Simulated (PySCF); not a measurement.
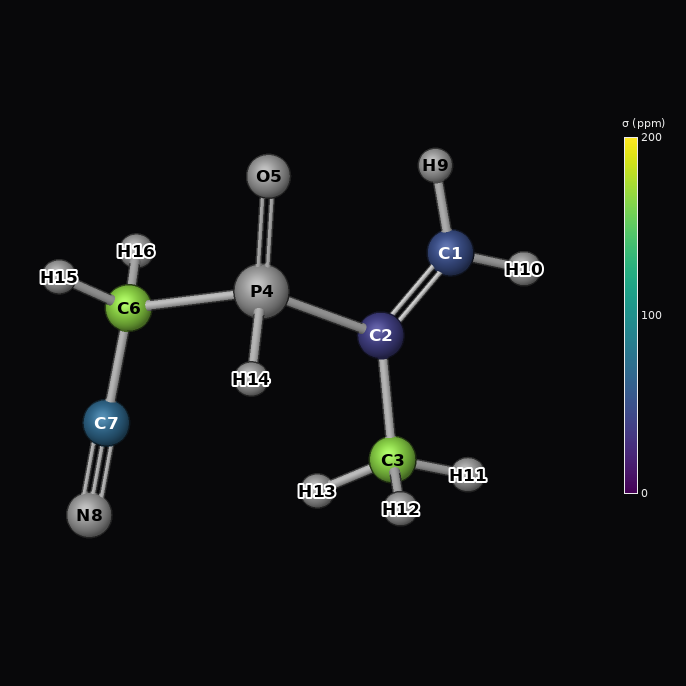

Atoms are coloured by their isotropic NMR shieldings (C only, the others grey). The computed structure is the end point of a GFN2-xTB optimisation. No frequency run is at hand to confirm it as a minimum. Level of theory: GIAO PBE0/pcSseg-1 NMR shielding, non-relativistic, gas phase (PySCF 2.14.0).

Q: Which C atom is the most shielded (lowest chemical shift)?

A: C6 (166.0 ppm).

Q: Which C atom is the least shielded (highest chemical shift)?

A: C2 (37.8 ppm).

Q: How wide is the range of C shifts?

A: 128.2 ppm.

List the isotropic NMR shieldings of the C atoms.

```csv
atom,σ (ppm)
C1,48.6
C2,37.8
C3,164.9
C6,166.0
C7,67.6
```

The geometry is semi-empirical. Around P such bond lengths and angles can be off by a tenth of an ångström or more and by several degrees, and values that hang on the shape move with them.

Run time: the PBE0/pcSseg-1 NMR shielding run behind this (16 atoms in its input) took 69 s on one thread (processor not recorded).
